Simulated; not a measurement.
# Is the response still linear at 0.3 V/Å? blue phosphorene 3 layers, AA'

The dipole of a slab grows in proportion to a weak field along its normal. Does the weak-field slope carry to a strong field?

**Method.** Plane waves with PAW datasets (the program's set soft_2), PBE-D3(BJ); atoms held at their relaxed places, 18 Å of vacuum, dipole correction, cell area 9.14 Å², 18×18 k-points, smearing 0.02585 eV. Without field the slab has a gap of 1.26 eV.

```tsv
run	field (V/Å)	dipole (e·Å)
run 1	−0.10	−0.05737
run 2	0.00	0.00000
run 3	0.10	0.05736
run 4	0.30	?
```

**Question.** What value belongs in the row marked “?”, and how far can the other rows tell?

A least-squares line through the 3 rows shown has slope 0.573650 and intercept −0.000003; no row lies more than 0.00001 e·Å off it. A perfect conductor with that slope would be 180.95 × 0.57365 / 9.14 = 11.36 Å thick. At 0.30 it gives 0.573650 × 0.30 + (−0.000003) = 0.17209 e·Å, beyond the rows fitted. Rounding and scatter of the rows alone allow about ±0.00001 e·Å there.

The run itself gives 0.17237 e·Å: a miss of +0.00028 e·Å. That is under 1 % of the induced dipole, so the response is still linear.

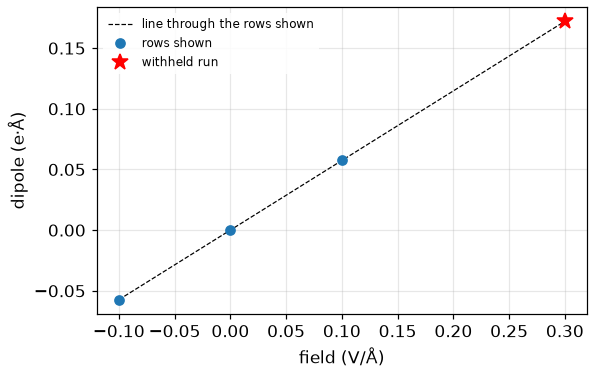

The fit and the withheld run.

Caveats: Ions are held, so this is the electronic response. Of the series that stay linear within 1 %, this collection keeps about one in seven, and it keeps all that bend.

Measured cost of this study's runs, whether or not they are used above (PBE-D3(BJ), P, 6 atoms, cutoff 420 eV), all on 2 threads of AMD EPYC (Zen 3), shared host:

| run | k-mesh | runs | wall time |
| --- | --- | --- | --- |
| cell relaxation | 12×12×1 | 1 | 2.3 min |
| SCF, bands and DOS | 18×18×1 | 1 | 37 s |
| SCF and bands | 18×18×1 | 4 | 33 to 44 s each |

[Logs are printed without paths, hosts, clocks, repeated set-up lines and the standing remarks that a program may print on its own settings, such as how far it seeks lower states.]
